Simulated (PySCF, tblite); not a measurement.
# C5H11AlBrCl: geometry, infrared bands and NMR shifts

Aim: predict the infrared bands and NMR shifts of C5H11AlBrCl (`CCC[C@@H](C)[Al]([Cl])[Br]`).

Programs: tblite 0.8.0 and PySCF 2.14.0, with density-fitted response routines of our own. Each step states its level of theory. These are calculated values for one molecule in the gas phase, unless marked as measured. Atoms are numbered from 0 throughout.

### 1 The starting structure

19 atoms, charge 0, multiplicity 1; geometry from: force field or distance geometry start.

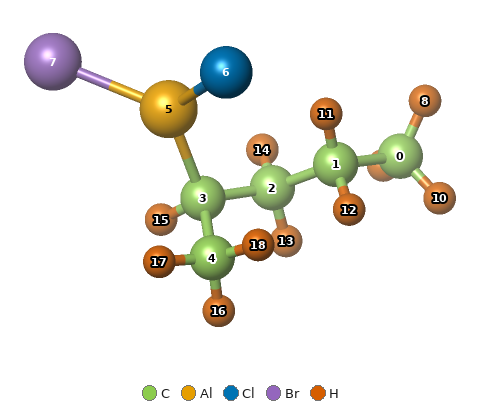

The starting geometry (carbon green, aluminium amber, chlorine blue, bromine purple, hydrogen orange), atoms numbered; sticks join atoms by distance.

### 2 Optimising the geometry with GFN2-xTB

Job settings and geometry (Å):

```
{"job": {"kind": "relax", "xc": "GFN2-xTB", "basis": "xTB"}, "charge": 0, "multiplicity": 1}
C      2.568400     0.486000    -0.284100
C      1.085300     0.576100     0.126000
C      0.411200    -0.615200    -0.483700
C     -1.074700    -0.693500    -0.190300
C     -1.324900    -0.811400     1.307100
Al    -2.094100     0.845200    -0.889800
Cl    -1.945000     2.769500     0.180400
Br    -3.843800     0.508600    -2.432600
H      2.890000     1.443200    -0.769100
H      2.737900    -0.365000    -0.959900
H      3.131100     0.322300     0.647300
H      0.652100     1.531600    -0.185500
H      1.040100     0.469100     1.237100
H      0.877700    -1.529200    -0.055100
H      0.575700    -0.664200    -1.576400
H     -1.443000    -1.659900    -0.636300
H     -0.961200    -1.787800     1.671800
H     -2.439800    -0.843500     1.449500
H     -0.853000     0.027300     1.836000
```

Command:

```sh
OMP_NUM_THREADS=1 python probes_run.py task.json out
```

One launch serves the whole session: the jobs run in the order shown.

Standard output:

```text
step      E/eV     max force
  0    -710.82925    2.212
  1    -711.06219    1.543
  2    -711.24596    0.726
  3    -711.28558    0.525
  4    -711.32030    0.497
  5    -711.33782    0.368
  6    -711.36218    0.450
  7    -711.37706    0.397
  8    -711.38835    0.284
  9    -711.39510    0.226
 10    -711.40218    0.270
 11    -711.41045    0.330
 12    -711.41942    0.265
 13    -711.42657    0.209
 14    -711.43138    0.188
 15    -711.43519    0.151
 16    -711.43932    0.161
 17    -711.44371    0.157
 18    -711.44753    0.162
 19    -711.45041    0.131
 20    -711.45283    0.105
 21    -711.45510    0.121
 22    -711.45703    0.110
 23    -711.45860    0.112
 24    -711.46004    0.091
 25    -711.46156    0.108
 26    -711.46335    0.110
 27    -711.46554    0.123
 28    -711.46816    0.126
 29    -711.47125    0.158
 30    -711.47478    0.184
 31    -711.47865    0.146
 32    -711.48312    0.140
 33    -711.48850    0.149
 34    -711.49437    0.228
 35    -711.50052    0.225
 36    -711.50693    0.194
 37    -711.51333    0.205
 38    -711.51973    0.184
 39    -711.52647    0.221
 40    -711.52514    0.330
 41    -711.53878    0.296
 42    -711.54472    0.252
 43    -711.56057    0.218
 44    -711.56516    0.202
 45    -711.57576    0.203
 46    -711.58099    0.171
 47    -711.58451    0.114
 48    -711.58620    0.093
 49    -711.58833    0.134
 50    -711.59079    0.150
 51    -711.59339    0.116
 52    -711.59555    0.119
 53    -711.59757    0.102
 54    -711.60025    0.117
 55    -711.60347    0.139
 56    -711.60695    0.128
 57    -711.61017    0.134
 58    -711.61381    0.124
 59    -711.61838    0.165
 60    -711.62346    0.175
 61    -711.62678    0.126
 62    -711.62910    0.108
 63    -711.63045    0.084
 64    -711.63180    0.093
 65    -711.63291    0.083
 66    -711.63401    0.074
 67    -711.63493    0.071
 68    -711.63597    0.072
 69    -711.63710    0.068
 70    -711.63815    0.057
 71    -711.63907    0.067
 72    -711.64002    0.079
 73    -711.64093    0.083
 74    -711.64171    0.077
 75    -711.64245    0.057
 76    -711.64310    0.051
 77    -711.64367    0.061
 78    -711.64438    0.065
 79    -711.64539    0.073
 80    -711.64693    0.094
 81    -711.64919    0.102
 82    -711.65183    0.104
 83    -711.65431    0.106
 84    -711.65630    0.143
 85    -711.65864    0.151
 86    -711.66113    0.123
 87    -711.66452    0.111
 88    -711.66631    0.109
 89    -711.66860    0.117
 90    -711.67044    0.107
 91    -711.67092    0.164
 92    -711.67266    0.076
 93    -711.67320    0.059
 94    -711.67419    0.054
 95    -711.67482    0.060
 96    -711.67598    0.062
 97    -711.67666    0.046
 98    -711.67711    0.043
 99    -711.67751    0.044
100    -711.67805    0.048
101    -711.67852    0.047
102    -711.67886    0.040
103    -711.67915    0.043
104    -711.67949    0.040
105    -711.67983    0.044
106    -711.68008    0.029
107    -711.68023    0.024
108    -711.68035    0.026
109    -711.68054    0.032
110    -711.68083    0.038
111    -711.68118    0.040
112    -711.68151    0.038
113    -711.68179    0.035
114    -711.68210    0.044
115    -711.68255    0.060
116    -711.68333    0.082
117    -711.68455    0.099
118    -711.68618    0.110
119    -711.68799    0.118
120    -711.68989    0.101
121    -711.69194    0.098
122    -711.69383    0.088
123    -711.68447    0.318
124    -711.69461    0.165
125    -711.69120    0.261
126    -711.69670    0.059
127    -711.69744    0.057
128    -711.69841    0.084
129    -711.69907    0.055
130    -711.69971    0.034
131    -711.70011    0.045
132    -711.70045    0.030
133    -711.70065    0.026
134    -711.70079    0.020
135    -711.70084    0.019
136    -711.70091    0.031
137    -711.70098    0.035
138    -711.70105    0.026
139    -711.70112    0.024
140    -711.70120    0.020
141    -711.70128    0.019
142    -711.70134    0.023
143    -711.70139    0.016
144    -711.70143    0.012
145    -711.70146    0.010
146    -711.70150    0.011
147    -711.70154    0.012
148    -711.70158    0.013
149    -711.70163    0.017
150    -711.70169    0.019
151    -711.70177    0.021
152    -711.70185    0.022
153    -711.70194    0.022
154    -711.70203    0.024
155    -711.70213    0.022
156    -711.70223    0.018
157    -711.70232    0.016
158    -711.70238    0.014
159    -711.70242    0.018
160    -711.70245    0.019
161    -711.70248    0.014
162    -711.70250    0.010
163    -711.70251    0.007
```

Relaxation path: (not every step is listed)

```tsv
step	energy from step 0 (eV)	largest force (eV/Å)
0	0.0000	2.2123
1	-0.2329	1.5426
2	-0.4167	0.7260
3	-0.4563	0.5245
4	-0.4910	0.4966
5	-0.5086	0.3682
6	-0.5329	0.4503
7	-0.5478	0.3970
8	-0.5591	0.2837
23	-0.6294	0.1115
38	-0.6905	0.1844
53	-0.7683	0.1017
68	-0.8067	0.0721
83	-0.8251	0.1063
98	-0.8479	0.0428
113	-0.8525	0.0352
128	-0.8692	0.0842
143	-0.8721	0.0157
158	-0.8731	0.0142
159	-0.8732	0.0178
160	-0.8732	0.0187
161	-0.8732	0.0136
162	-0.8732	0.0105
163	-0.8733	0.0073
```

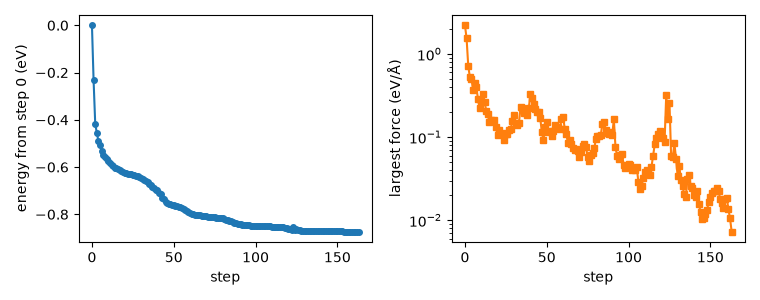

Energy and largest force along the relaxation.

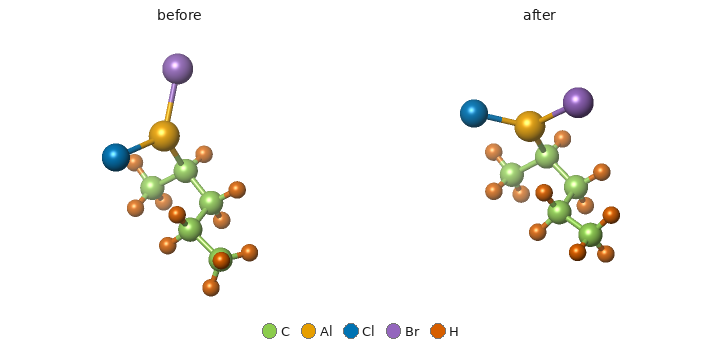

The geometry before (left) and after (right).

Close pairs (by a distance rule), those that changed most:

```tsv
bond	before (Å)	after (Å)	change (Å)
Al5–Cl6	2.207	2.028	-0.179
Al5–Br7	2.357	2.270	-0.087
C3–Al5	1.974	2.018	+0.044
C4–H17	1.124	1.090	-0.035
C0–H8	1.120	1.088	-0.033
C1–H12	1.117	1.091	-0.026
C3–H15	1.126	1.100	-0.026
C1–C2	1.498	1.523	+0.024
```

The final coordinates are the input of the step that follows.

### 3 Vibrational analysis with GFN2-xTB

Job settings and geometry (Å):

```
{"job": {"kind": "ir", "xc": "GFN2-xTB", "basis": "xTB"}, "charge": 0, "multiplicity": 1}
C      2.418349     0.589642    -0.619340
C      1.068008     0.453554     0.067287
C      0.329117    -0.817042    -0.329784
C     -1.159772    -0.779233     0.055168
C     -1.379147    -0.781683     1.574388
Al    -1.911765     0.900384    -0.771738
Cl    -3.075889     2.257860     0.183767
Br    -1.486990     1.183124    -2.983663
H      2.917645     1.505893    -0.312888
H      2.296489     0.608227    -1.699871
H      3.056794    -0.252037    -0.359619
H      0.429230     1.320378    -0.215581
H      1.197189     0.495986     1.149902
H      0.812503    -1.681139     0.134299
H      0.407677    -0.942202    -1.415211
H     -1.605963    -1.705220    -0.337384
H     -0.865731    -1.622493     2.042087
H     -2.442172    -0.863403     1.799859
H     -1.015378     0.138655     2.030862
```

Standard output:

```text
mode    cm-1     km/mol
  1      24.9      0.36
  2      47.7      0.22
  3      77.9      1.83
  4      99.3      8.32
  5     115.8      2.05
  6     132.0      2.31
  7     181.8     31.02
  8     196.3     12.17
  9     206.4      0.98
 10     228.8      4.75
 11     281.5      2.55
 12     327.9      1.85
 13     386.8     27.95
 14     514.7     19.41
 15     556.8     58.51
 16     631.4    125.91
 17     776.9      9.16
 18     875.6      2.72
 19     896.2      0.48
 20     950.5      3.05
 21     969.2     17.99
 22    1019.3      3.34
 23    1053.1      7.84
 24    1090.3      0.74
 25    1129.3      4.04
 26    1150.9      3.59
 27    1186.8     11.41
 28    1234.4      2.21
 29    1259.8      3.05
 30    1278.4      1.72
 31    1302.6      1.27
 32    1355.3      0.46
 33    1409.2      1.79
 34    1416.1      4.99
 35    1462.2      4.84
 36    1479.3      6.44
 37    1495.6      4.87
 38    1497.6      3.92
 39    1499.8      2.66
 40    1501.0      1.87
 41    2702.6    329.97
 42    2857.6     27.84
 43    2933.8     48.29
 44    2954.9     42.55
 45    2982.9     26.01
 46    2989.6     63.99
 47    2998.1     29.97
 48    3010.0     18.86
 49    3033.9     33.53
 50    3038.2     40.11
 51    3041.8     20.55
```

The strongest bands and the atoms that carry them (share of the mass-weighted mode):

```tsv
cm⁻¹	km/mol	atoms
557	58.5	Al5 50 %, C3 22 %, Cl6 10 %
631	125.9	Al5 57 %, Cl6 18 %, C3 15 %
2703	330.0	H11 93 %
2934	48.3	H14 74 %, H13 16 %
2955	42.5	H13 77 %, H14 18 %
2990	64.0	H16 82 %
3034	33.5	H10 78 %, H8 13 %
3038	40.1	H8 58 %, H9 26 %
```

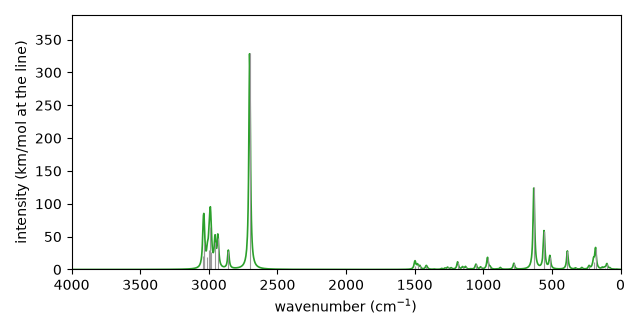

The infrared spectrum from these modes, unscaled. Lines are broadened to a width of 14 cm⁻¹ (Lorentzian).

### 4 Shielding tensors: PBE0/pcSseg-1

The job, as its differences from that of step 3:

```diff
@@ -1,2 +1,2 @@
-{"job": {"kind": "ir", "xc": "GFN2-xTB", "basis": "xTB"}, "charge": 0, "multiplicity": 1}
+{"job": {"kind": "nmr", "xc": "PBE0", "basis": "pcSseg-1"}, "charge": 0, "multiplicity": 1}
 C      2.418349     0.589642    -0.619340
```

With the program's defaults for keys left out, this is: GIAO PBE0/pcSseg-1 NMR shielding, non-relativistic, gas phase.

Standard output:

```text
coarse grid: 73096 points
cycle   1  E = -3472.8774785783  dE = -6.083e-01  |g| = 8.214e-01  |ddm| = 3.886e+00
cycle   2  E = -3472.8653978942  dE =  1.208e-02  |g| = 6.291e-01  |ddm| = 1.095e+00
cycle   3  E = -3472.9466930594  dE = -8.130e-02  |g| = 1.659e-01  |ddm| = 7.483e-01
cycle   4  E = -3472.9536750693  dE = -6.982e-03  |g| = 3.408e-02  |ddm| = 1.888e-01
cycle   5  E = -3472.9538996914  dE = -2.246e-04  |g| = 1.158e-02  |ddm| = 4.202e-02
cycle   6  E = -3472.9539321355  dE = -3.244e-05  |g| = 1.511e-03  |ddm| = 1.211e-02
cycle   7  E = -3472.9539325404  dE = -4.050e-07  |g| = 5.930e-04  |ddm| = 2.066e-03
final grid: 151848 points
cycle   8  E = -3472.9540035941  dE = -8.422e-08  |g| = 7.336e-04  |ddm| = 2.788e-03
cycle   9  E = -3472.9540035303  dE =  6.378e-08  |g| = 9.232e-04  |ddm| = 1.586e-03
cycle  10  E = -3472.9540037143  dE = -1.839e-07  |g| = 5.148e-05  |ddm| = 8.380e-04
cycle  11  E = -3472.9540037149  dE = -6.366e-10  |g| = 1.098e-05  |ddm| = 5.966e-05
converged SCF energy = -3472.9540037149

GIAO shielding tensors (ppm)
atom      isotropic    diamagn.    paramagn.     s11        s22        s33       span
  0 C      169.543     245.366     -75.823    157.177    163.485    187.968     30.791
  1 C      145.828     251.549    -105.721    110.717    158.947    167.820     57.103
  2 C      148.079     250.882    -102.803    137.750    139.969    166.518     28.769
  3 C      149.533     250.582    -101.049    125.995    158.517    164.087     38.091
  4 C      168.485     247.200     -78.715    151.086    169.150    185.220     34.135
  5 Al     359.736     795.813    -436.076    326.785    333.955    418.470     91.685
  6 Cl     889.475    1148.798    -259.322    724.237    937.125   1007.065    282.827
  7 Br    2595.539    3125.967    -530.428   2272.615   2615.121   2898.882    626.267
  8 H       30.406      28.257       2.150     25.703     27.318     38.198     12.495
  9 H       30.521      29.755       0.765     25.542     30.627     35.393      9.851
 10 H       30.670      29.096       1.575     26.057     28.333     37.621     11.564
 11 H       31.606      34.686      -3.080     28.088     30.883     35.846      7.757
 12 H       29.295      33.307      -4.011     24.417     30.426     33.042      8.625
 13 H       30.263      33.299      -3.036     25.951     29.027     35.811      9.861
 14 H       29.770      34.201      -4.431     26.396     29.943     32.972      6.576
 15 H       29.988      31.753      -1.766     26.043     28.438     35.481      9.438
 16 H       30.712      30.143       0.570     26.098     27.807     38.231     12.133
 17 H       30.273      29.141       1.132     25.253     28.683     36.883     11.631
 18 H       30.357      31.368      -1.011     27.070     29.385     34.615      7.545
```

Run time: 2 min. Hardware: 1 thread of Arm Neoverse N1, shared host; peak memory 1.1 GiB.

The references, computed at this level on geometries of the same kind, shield at (ppm): 1H TMS 31.72, 13C TMS 186.9, 27Al AlH4- 490.0, 35Cl HCl 950, 79Br HBr 2622. Their shielding less the atom's gives the shift. The references are single molecules in the gas phase. Shifts against hydride references such as AlH4− lie on their own scale. Atoms listed in one row are averaged.

```tsv
atoms	environment	σ (ppm)	δ (ppm)
C1	sp3 CH2	145.8	41.1
C2	sp3 CH2	148.1	38.8
C3	sp3 CH bonded to Al	149.5	37.4
C4	methyl carbon	168.5	18.4
C0	methyl carbon	169.5	17.4
H12	hydrogen on an sp3 CH2	29.30	2.42
H14	hydrogen on an sp3 CH2	29.77	1.95
H15	hydrogen on an sp3 CH bonded to Al	29.99	1.73
H13	hydrogen on an sp3 CH2	30.26	1.45
H16, H17, H18	hydrogen on a methyl carbon	30.45	1.27
H8, H9, H10	hydrogen on a methyl carbon	30.53	1.18
H11	hydrogen on an sp3 CH2	31.61	0.11
Al5	aluminium bonded to C, Br, Cl	359.7	130.2
Cl6	chlorine bonded to Al	889	60
Br7	bromine bonded to Al	2596	27
```

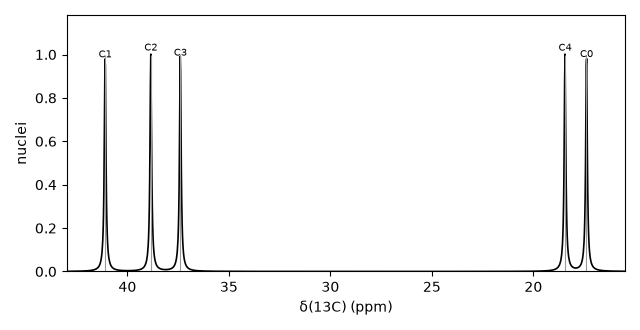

13C lines at the computed shifts, without couplings. Lines are broadened to a width of 0.09 ppm (Lorentzian).

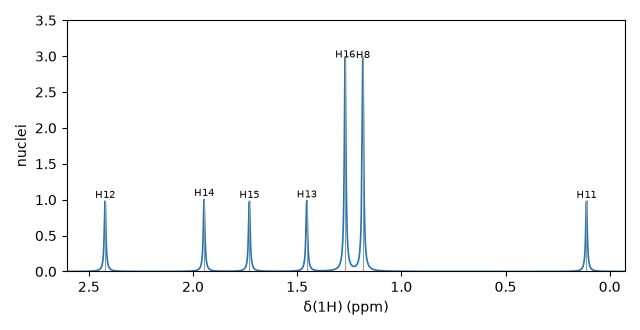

1H lines at the computed shifts, without couplings. Lines are broadened to a width of 0.01 ppm (Lorentzian).

The run also stored atomic charges by several schemes (e):

```tsv
atoms	Mulliken	IAO	Hirshfeld	ESP fit
C0	-0.25	-0.42	-0.11	-0.49
C1	-0.33	-0.22	-0.05	0.15
C2	-0.19	-0.25	-0.08	-0.38
C3	-0.60	-0.42	-0.15	0.11
C4	-0.22	-0.41	-0.13	-0.21
Al5	0.97	0.85	0.47	0.46
Cl6	-0.32	-0.32	-0.18	-0.23
Br7	-0.40	-0.29	-0.18	-0.23
```

Hirshfeld charges:

C0 -0.11; C1 -0.05; C2 -0.08; C3 -0.15; C4 -0.13; Al5 0.47; Cl6 -0.18; Br7 -0.18; H8 0.04; H9 0.04; H10 0.04; H11 0.02; H12 0.04; H13 0.04; H14 0.03; H15 0.03; H16 0.04; H17 0.04; H18 0.03

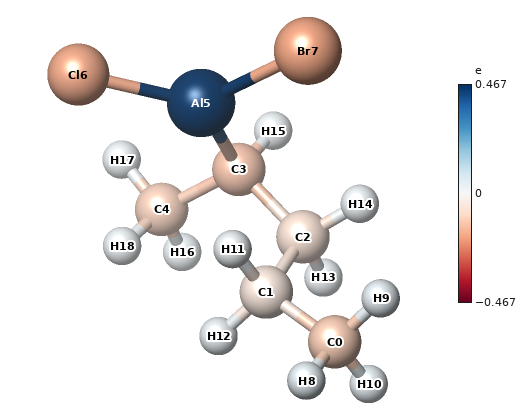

Hirshfeld charges, as colours on the atoms.

Mayer bond orders: C0–C1 1.08, C1–C2 1.00, C2–C3 1.02, C3–C4 1.01, C3–Al5 0.86, Al5–Cl6 1.06, Al5–Br7 0.93.

Orbitals, density, ELF and potential are computed afterwards from the orbital file.

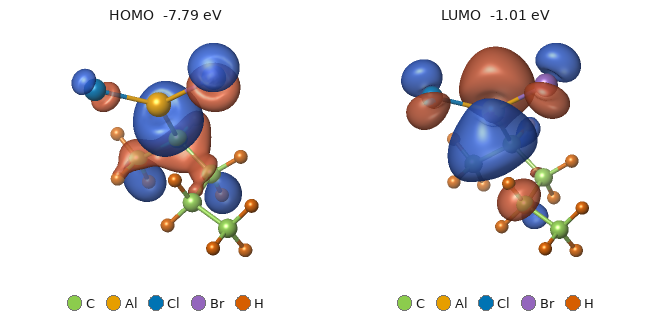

PBE0/pcSseg-1 orbitals near the gap, drawn at the value that encloses 70 % of each; the two colours are the two signs.

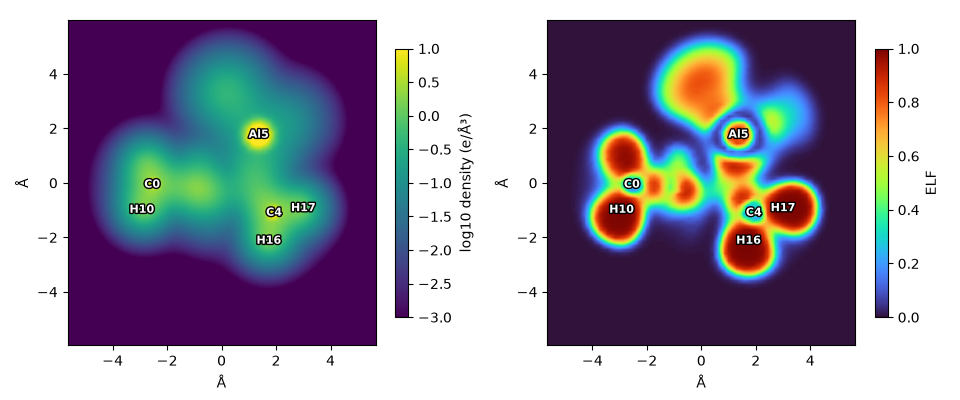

Density (left) and ELF (right) in a plane through or near 6 of the atoms.

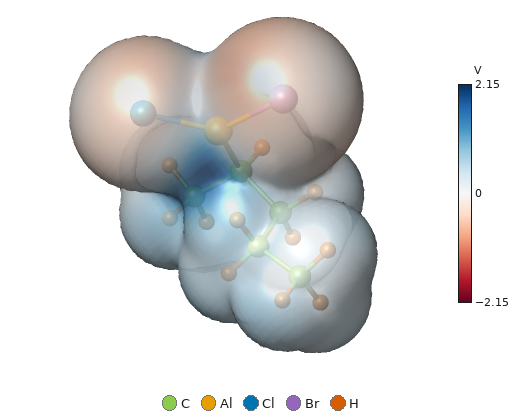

Electrostatic potential on the surface of density 0.002 e/bohr³; red is low, blue high. It runs from -0.58 V near Br7 to 2.15 V near Al5.

### 5 Outcome

```
                                                              quantity                                         value
                             strongest single infrared mode (GFN2-xTB)                         2703 cm⁻¹, 330 km/mol
                                          zero-point energy (GFN2-xTB)                                 94.1 kcal/mol
                                13C shifts against TMS (PBE0/pcSseg-1)              41.1, 38.8, 37.4, 18.4, 17.4 ppm
1H shifts against TMS (PBE0/pcSseg-1, means over atoms taken as alike)  2.42, 1.95, 1.73, 1.45, 1.27, 1.18, 0.11 ppm
                             27Al shifts against AlH4- (PBE0/pcSseg-1)                                     130.2 ppm
                               35Cl shifts against HCl (PBE0/pcSseg-1)                                        60 ppm
                               79Br shifts against HBr (PBE0/pcSseg-1)                                        27 ppm
                                 surface potential, least and greatest                            -0.58 V and 2.15 V
```

**Reading.** The optimisation took 163 steps and gained 0.873 eV; among the close pairs (by a distance rule), Al5–Cl6 changed most, from 2.207 to 2.028 Å. No mode is imaginary among the 51: a minimum at this level. The strongest single mode, at 2703 cm⁻¹, moves mainly H11. GFN2-xTB is a fitted tight-binding method: band positions and strengths are rough. Its intensities can rank the bands wrongly. At PBE0/pcSseg-1: The largest span, 626 ppm, is at Br7, where the paramagnetic term is -530 ppm. By nearest atom (PBE0/pcSseg-1), the HOMO sits on C3 33 %; Br7 17 % and the LUMO on Al5 44 %; H11 19 %. Spin-orbit coupling is left out, which matters for shieldings and couplings at and beside the heavy atoms.
